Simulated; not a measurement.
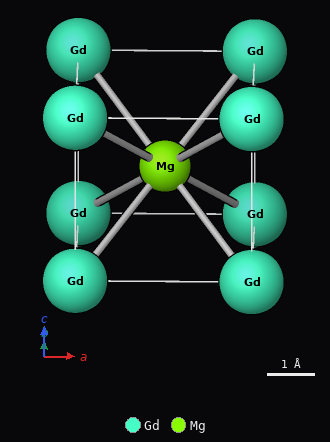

**Figure 1.** The structure (ball-and-stick view of the cell of the calculation, seen at an oblique angle). An atom can appear more than once, as a periodic image. Near neighbours in the periodic cell (some may lie outside the picture): Gd has 8 Mg at 3.32 Å; Mg has 8 Gd at 3.32 Å.

## Single-point calculation, with input and output: GdMg

System: GdMg (Pm-3m, 2 atoms in the cell).
Method: DFT PBE, scalar-relativistic, plane waves, PAW, spin-polarised.

The structure was built on a prototype by a generator; it need not be a known phase. Figures and captions count atoms from 1; the log counts them from 0 in places.

The program's output:
```
Gd: projections on atomic orbitals take those of the free atom [Kr 4d10] 4f7 5s2 5p6 5d1 6s2, of charge +0.00 (hamiltonian.pseudopotentials.projection_atoms); the dataset's partial waves leave at most 2.5e-4 of an orbital's norm unspanned inside its sphere
Engine: dft, aarch64-unknown-linux-gnu
Pseudopotentials: kind: paw
Pseudopotential: Gd, paw, valence charge 18, recommended cutoff 420 eV (normal), Gd.paw
Pseudopotential: Mg, paw, valence charge 10, recommended cutoff 420 eV (normal), Mg.paw
Functional definition: PBE
  parameter kappa = 0.804
  parameter beta = 0.06672455060314922
  exchange = pbe_x(kappa = kappa, mu = beta*pi^2/3)
  correlation = pbe_c(beta = beta)
Crystal: 2 atoms, lattice volume = 56.477 Å³
Basis set: ecut = 420 eV, 1141 PW (Γ), exchange–correlation on 54×54×54 points (8 copies of the dense FFT grid, shifted against one another)
Bands: 22, of which v1, the nominal top of the filled ones, is band 14 counted from 1 (13 counted from 0)
Symmetry: 48 space group operations
Space group: Pm-3m (ITA 221), of the structure as read, at distance tolerance 3.8e-5 Å
Magnetic group: BNS 221.92 (UNI 1594), of the structure as read, at distance tolerance 3.8e-5 Å
k-points: 20 of 216
Non-local potential: Gd, projectors of the file, l = 0: 3, l = 1: 2, l = 2: 2, l = 3: 3
Non-local potential: Mg, projectors of the file, l = 0: 3, l = 1: 2, l = 2: 1
PAW form: soft (Blöchl's): semilocal exchange-correlation on the pseudo side does not see the compensation charge
PAW one-centre angular grid: Gd, 590 points (default); XC on 64 Gauss nodes
PAW one-centre angular grid: Mg, 110 points (default); XC on 64 Gauss nodes
Initial density: superposition of atomic densities (chi_scale 0.1, normalization cell)
Starting moments: Σ|m| = 7 μB on 1 of 2 sites
Initial wavefunctions: pseudopotential atomic-orbital guess
Functional: x = pbe(κ = 0.804, μ = 0.2195149727645171), c = pbe(β = 0.06672455060314922)
SCF iter   1: F=—  HF=-11253.722343 eV  |F-HF|=—  |Δ(HF+E_count)|=         —  Δρ=2.25e-1 (↑1.80e-1 ↓2.25e-1)  dr2=1.09e0  dr2_m=2.12e1  M=7.997 μB ∫|m|=7.997 μB  β_m=1.00  ethr=3.10e-3  ⟨swp⟩=5.7  Hψ=3743  notcnv=0
preconditioner: auto → Kerker (q_TF=auto, 2.427 Å⁻¹)  [metal: Δε(μ)=0.128 eV  Ē_g=4.115 eV  σ=0.100 eV  W_gap=0.48  n_scr=18 (ndim 8)  ℏωp=17.1 eV  f_vac=0.000  D(μ)=1.16/eV (n_scr^D=6)]
spin=Collinear: Kerker preconditioning applied to the charge; magnetization (m = ρ↑ − ρ↓) channel mixes plain (no charge-response kernel on spin).
SCF iter   2: F=—  HF=-11249.933419 eV  |F-HF|=—  |Δ(HF+E_count)|=    3.79e0  Δρ=4.37e-2 (↑1.28e-2 ↓4.37e-2)  dr2=1.19e0  dr2_m=2.66e-1  M=7.029 μB ∫|m|=7.030 μB  β_m=0.30  ethr=3.10e-3  ⟨swp⟩=2.5  Hψ=1985  notcnv=0  defer=45
SCF iter   3: F=—  HF=-11253.403179 eV  |F-HF|=—  |Δ(HF+E_count)|=    3.47e0  Δρ=3.77e-2 (↑6.58e-3 ↓3.77e-2)  dr2=6.52e-1  dr2_m=2.23e-1  M=7.767 μB ∫|m|=7.768 μB  β_m=1.00  ethr=3.10e-3  ⟨swp⟩=2.8  Hψ=1718  notcnv=0  defer=47
SCF iter   4: F=—  HF=-11254.412353 eV  |F-HF|=—  |Δ(HF+E_count)|=    1.01e0  Δρ=1.02e-2 (↑9.20e-3 ↓1.02e-2)  dr2=2.37e-1  dr2_m=2.77e-4  M=7.729 μB ∫|m|=7.731 μB  β_m=0.30  ethr=2.33e-3  ⟨swp⟩=2.0  Hψ=1125  notcnv=0  defer=43
SCF iter   5: F=—  HF=-11255.332050 eV  |F-HF|=—  |Δ(HF+E_count)|=   9.20e-1  Δρ=4.64e-3 (↑4.64e-3 ↓2.29e-3)  dr2=3.86e-2  dr2_m=1.02e-3  M=7.690 μB ∫|m|=7.692 μB  β_m=0.30  ethr=8.47e-4  ⟨swp⟩=2.0  Hψ=1549  notcnv=0  defer=42
SCF iter   6: F=—  HF=-11255.811096 eV  |F-HF|=—  |Δ(HF+E_count)|=   4.79e-1  Δρ=1.93e-2 (↑2.84e-3 ↓1.93e-2)  dr2=1.65e-1  dr2_m=5.49e-2  M=7.455 μB ∫|m|=7.457 μB  β_m=0.30  ethr=1.38e-4  ⟨swp⟩=2.0  Hψ=1432  notcnv=0  defer=42
SCF iter   7: F=—  HF=-11256.033527 eV  |F-HF|=—  |Δ(HF+E_count)|=   2.22e-1  Δρ=5.24e-3 (↑5.24e-3 ↓4.98e-3)  dr2=1.56e-2  dr2_m=9.92e-3  M=7.579 μB ∫|m|=7.581 μB  β_m=1.00  ethr=1.38e-4  ⟨swp⟩=2.4  Hψ=1585  notcnv=0  defer=42
SCF iter   8: F=—  HF=-11256.157416 eV  |F-HF|=—  |Δ(HF+E_count)|=   1.24e-1  Δρ=5.22e-3 (↑3.89e-3 ↓5.22e-3)  dr2=1.01e-3  dr2_m=1.07e-2  M=7.636 μB ∫|m|=7.638 μB  β_m=1.00  ethr=5.57e-5  ⟨swp⟩=2.0  Hψ=1259  notcnv=0  defer=42
SCF iter   9: F=—  HF=-11256.186894 eV  |F-HF|=—  |Δ(HF+E_count)|=   2.95e-2  Δρ=2.36e-3 (↑6.70e-4 ↓2.36e-3)  dr2=4.40e-3  dr2_m=4.63e-4  M=7.662 μB ∫|m|=7.664 μB  β_m=1.00  ethr=3.60e-6  ⟨swp⟩=2.0  Hψ=1464  notcnv=0  defer=37
SCF iter  10: F=—  HF=-11256.215448 eV  |F-HF|=—  |Δ(HF+E_count)|=   2.86e-2  Δρ=1.44e-3 (↑8.16e-4 ↓1.44e-3)  dr2=2.78e-3  dr2_m=6.77e-5  M=7.674 μB ∫|m|=7.676 μB  β_m=0.30  ethr=3.60e-6  ⟨swp⟩=2.0  Hψ=1290  notcnv=0  defer=37
Mixer restart at iter 10: flushing history
spin-set hold released at iteration 10 (site moments contracting): the magnetisation degrees of freedom join the quasi-Newton model from the next iteration; the mixer history was flushed
SCF iter  11: F=—  HF=-11256.231988 eV  |F-HF|=—  |Δ(HF+E_count)|=   1.65e-2  Δρ=3.01e-4 (↑3.01e-4 ↓2.47e-4)  dr2=6.19e-5  dr2_m=2.42e-5  M=7.664 μB ∫|m|=7.667 μB  β_m=0.62  ethr=3.60e-6  ⟨swp⟩=2.0  Hψ=1147  notcnv=0  defer=37
SCF iter  12: F=—  HF=-11256.254484 eV  |F-HF|=—  |Δ(HF+E_count)|=   2.25e-2  Δρ=4.52e-3 (↑1.52e-3 ↓4.52e-3)  dr2=1.84e-2  dr2_m=1.37e-3  M=7.698 μB ∫|m|=7.700 μB  β_m=0.46  ethr=2.21e-7  ⟨swp⟩=2.9  Hψ=1910  notcnv=0  defer=37
SCF iter  13: F=—  HF=-11256.249041 eV  |F-HF|=—  |Δ(HF+E_count)|=   5.44e-3  Δρ=5.14e-4 (↑1.48e-4 ↓5.14e-4)  dr2=2.29e-4  dr2_m=2.69e-5  M=7.674 μB ∫|m|=7.676 μB  β_m=0.73  ethr=2.21e-7  ⟨swp⟩=3.1  Hψ=1965  notcnv=0  defer=37
SCF iter  14: F=—  HF=-11256.249001 eV  |F-HF|=—  |Δ(HF+E_count)|=   3.99e-5  Δρ=8.57e-5 (↑7.24e-5 ↓8.57e-5)  dr2=1.39e-5  dr2_m=8.30e-7  M=7.672 μB ∫|m|=7.674 μB  β_m=0.77  ethr=2.21e-7  ⟨swp⟩=2.1  Hψ=1228  notcnv=0  defer=37
SCF iter  15: F=—  HF=-11256.249009 eV  |F-HF|=—  |Δ(HF+E_count)|=   7.66e-6  Δρ=8.13e-5 (↑1.73e-5 ↓8.13e-5)  dr2=2.39e-6  dr2_m=1.03e-6  M=7.671 μB ∫|m|=7.673 μB  β_m=0.89  ethr=4.95e-8  ⟨swp⟩=2.2  Hψ=1319  notcnv=0  defer=37
SCF iter  16: F=—  HF=-11256.249009 eV  |F-HF|=—  |Δ(HF+E_count)|=   8.22e-7  Δρ=1.02e-5 (↑4.80e-6 ↓1.02e-5)  dr2=1.01e-7  dr2_m=8.43e-9  M=7.671 μB ∫|m|=7.673 μB  β_m=0.93  ethr=8.54e-9  ⟨swp⟩=2.0  Hψ=1255  notcnv=0  defer=37
SCF iter  17: F=-11256.249009 eV  HF=-11256.249009 eV  |F-HF|=8.27e-9  |Δ(HF+E_count)|=   4.62e-9  Δρ=5.17e-6 (↑1.58e-6 ↓5.17e-6)  dr2=1.97e-8  dr2_m=2.96e-9  M=7.671 μB ∫|m|=7.673 μB  ethr=3.57e-10  ⟨swp⟩=8.2  Hψ=3510  notcnv=0
SCF 1 converged in 17 iterations: F = -11256.249009 eV  dr2 = 1.97e-8
  greatest PAW one-centre occupation: 1.000 electrons in one spin orbital (limit 2), on the Mg atom at site 1 (counted from 0), in its partial waves of l = 0
```

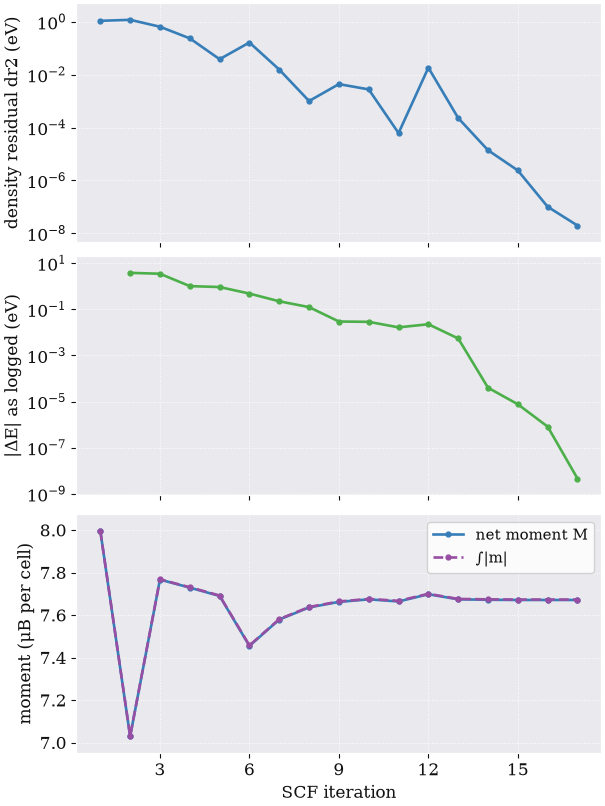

**Figure 2.** Convergence of the self-consistent field: density residual dr2, size of the energy change and magnetic moment against the SCF iteration. The residual falls unevenly and jumps up by a factor of two or more 3 times on the way down. The net moment goes from 8.0 to 7.7 μB per cell.

```
SCF converged after 17 iterations
Magnetization: 7.6710 μB (17.8355 up, 10.1645 down)
Absolute magnetization: 7.6742 μB (∫|ρ↑−ρ↓|, with the PAW one-centre terms)
Spin contamination: 0.0156 ħ² per cell (⟨S²⟩ above its minimum at these occupations)
Per-site moments (μB) at R_I (Å): [(7.238805151612774, 1.370606444937151), (0.03927344308061603, 1.370606444937151)]
Free energy (F): -11256.249009 eV
Harris-Foulkes:  -11256.249009 eV  (|F-HF|=8.27e-9)
Internal energy: -11256.239900 eV  (E = F + TS)
E sigma→0 (E₀):  -11256.244455 eV
Entropy (-TS):   -0.009110 eV (-4.555 meV/atom)
Fermi energy:    9.300604 eV
--- Per-component energies (eV) ---
  E_band       = -401.269001
  E_kinetic    = 476.230091
  E_local      = -3789.497749  (includes V_loc(G=0)·N_el)
  E_nonlocal   = 386.157351
  E_hartree    = 1473.336858
  E_xc         = -260.941298
  E_vxc        = -288.598797  (∫ρ·V_xc dr)
  E_paw        = -6742.232301  (= ΣΔE_a)
  E_vpaw       = -132.241514  (= ΣTr[D̂ρ^β])
  E_aug_tail   = -0.000002  (compensation charges beyond the density's cutoff)
  E_ewald      = -2799.292850
  E_smearing   = -0.009110  (= −TS)
  E_closure    = -0.000000  (closes the sum)
  Σ components = -11256.249009   (vs F -11256.249009, Δ=0.00e0)
--- Forces (eV/Å), atoms counted from 1 ---
  atom   1  Gd    -0.00000000     0.00000000     0.00000000
  atom   2  Mg     0.00000000     0.00000000     0.00000000
  max |Σ_I F_I| component: 1.79e-29 eV/Å
--- Stress (GPa, compression-positive) ---
       -0.080799       0.000000       0.000000
       -0.000000      -0.080799       0.000000
        0.000000       0.000000      -0.080799
  P = ⅓ Tr σ = -0.0808 GPa (-0.808 kbar)
--- Band table (eV; the first three rows and the last of 40) ---
  k-point 0 ↑: bands = ["-66.0578", "-35.9806", "-32.8117", "-32.8117", "-32.8117", "-13.3079", "-13.3079", "-13.3079", "3.5460", "4.5566", "4.5566", "4.5566", "4.5672", "4.5672", "4.5672", "4.5777", "8.5782", "8.5782", "12.6819", "12.6819", "12.6819", "13.9711"]
  k-point 1 ↑: bands = ["-66.0578", "-35.9783", "-32.8121", "-32.8117", "-32.8117", "-13.3633", "-13.3033", "-13.3033", "3.9056", "4.5433", "4.5598", "4.5598", "4.5611", "4.5731", "4.5731", "4.5751", "8.5717", "8.7343", "11.7976", "11.7976", "12.7542", "13.1289"]
  k-point 2 ↑: bands = ["-66.0578", "-35.9737", "-32.8129", "-32.8116", "-32.8116", "-13.4718", "-13.2940", "-13.2940", "4.5138", "4.5494", "4.5623", "4.5623", "4.5701", "4.5898", "4.5898", "4.8969", "7.8389", "9.0953", "10.8933", "10.8933", "12.9067", "13.1490"]
  k-point 19 ↓: bands = ["-66.0581", "-32.8141", "-32.8141", "-32.8141", "-32.7762", "-11.1087", "-11.1087", "-11.1087", "8.2937", "8.2937", "8.2937", "9.3844", "9.7947", "9.7947", "9.7947", "9.8234", "9.8234", "9.8234", "11.5726", "13.7107", "13.7107", "13.7107"]
--- Löwdin populations: 2 sites ---
  site symbol       q [e]    m [muB]
     0     Gd     18.6502     7.6358
     1     Mg      9.0007    -0.0300
  spilling = 0.012469 (of n_electrons = 28.000000)
--- Occupation matrices: 1 shell (Löwdin-built; ε = 2.00e-2, provisional) ---
  Gd0 f_4F: site group Oh (m-3m)
  Gd0 f_4F up     Tr n = 6.9969  λ = 0.999 0.999 0.999 1.000 1.000 1.000 1.000  [7× z3 0.14 (T1u 0.43) T1u(0.43)]
  Gd0 f_4F dn     Tr n = 0.1171  λ = 0.003 0.005 0.005 0.005 0.033 0.033 0.033  [4× z3 0.25 (T1u 0.75) T1u(0.75) | 3× z(x2-y2) 0.33 (T2u 1.00) T2u(1.00)]
  Tr n, λ and their labels are of the run-group-symmetrised matrices; stabiliser: 48 of 96 elements of G0×{1,Θ} (closed), max defect 3.8e-15 at τ = 4.2e-3
```

File populations.tsv:
```
# site	symbol	l	j	q_up	q_dn
# orbitals = lowdin
# n_electrons = 28.000000
# spilling = 0.012469
# projection_atom_Gd: [Kr 4d10] 4f7 5s2 5p6 5d1 6s2
0	Gd	0_5S	-	0.989917	0.991396
0	Gd	0_6S	-	0.496461	0.468984
0	Gd	1_5P	-	2.995149	2.987810
0	Gd	2_5D	-	1.664538	0.941901
0	Gd	3_4F	-	6.996922	0.117104
1	Mg	0_2S	-	0.996958	0.996799
1	Mg	0_3S	-	0.488518	0.518683
1	Mg	1_2P	-	2.999892	2.999850
```

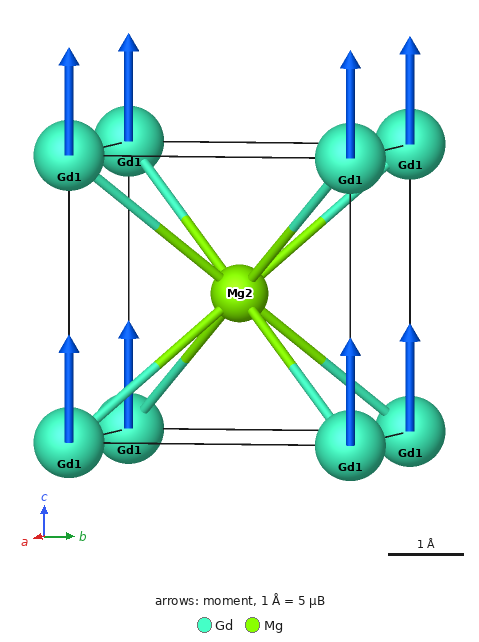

**Figure 3.** Magnetic moments of the sites as blue arrows (ball-and-stick view of the cell of the calculation, seen at an oblique angle; atoms are numbered from 1 in the order of the input); small moments hardly show. The run is collinear, so the axis drawn is arbitrary. Site moments: Gd1 (7.24 μB). They are counted near the atoms and needn't add up to the moment of the cell.

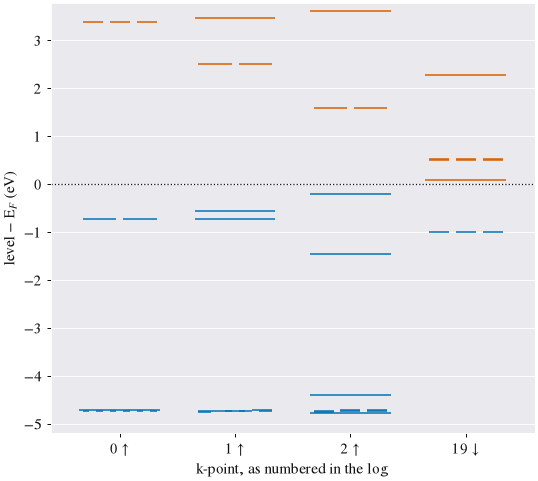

**Figure 4.** Kohn–Sham levels near the Fermi level (dotted) at the few k-points that the log prints; levels within 0.02 eV of each other stand side by side. The system is metallic on the full mesh.

This output came from the following input.

Input:
```yaml
crystal:
  lattice:
    - [3.83670303, 0.0, 0.0]
    - [0.0, 3.83670303, 0.0]
    - [0.0, 0.0, 3.83670303]
  atoms:
    - { symbol: Gd, position: [0.0, 0.0, 0.0], spin: 7.0 }
    - { symbol: Mg, position: [0.5, 0.5, 0.5] }
basis:
  ecutwfc: 420
kpoints:
  mp_grid: { grid: [6, 6, 6] }
hamiltonian:
  xc: pbe
scf:
  occupations: { method: gaussian, width: 0.1 }
  lower_state_search: "off"
output:
  forces: true
  stress: true
  eigenvalues: true
  populations: true
  hubbard: { sites: [{ species: Gd, l: f }] }
magnetization:
  spin_polarized: true
```

Launched with:
```bash
dft run input.yaml --threads 8 --pin off --max-ram 14336MiB --backend cpu --events-out ev --progress --plain --runs-dir out
```

Summary:

| quantity | value |
| --- | --- |
| outcome | converged |
| space group (tolerance 0.01 Å) | Pm-3m (221) |
| electrons treated | 28 |
| free energy | −11256.2490 eV |
| Fermi energy | 9.301 eV |
| gap on the k-point mesh | none (metallic) |
| net moment of the cell | 7.67 μB |
| integrated absolute moment | 7.67 μB |
| pressure | −0.08 GPa |
| largest force (length of the vector) | under 0.001 eV/Å |
| hardware | 8 threads of Arm Neoverse V2, 24 GiB of memory available, shared host |
| wall time | 0.93 s (CPU time 4.9 s) |
| peak memory | 0.37 GiB |

Notes:

The electronic state found may not be the lowest one.
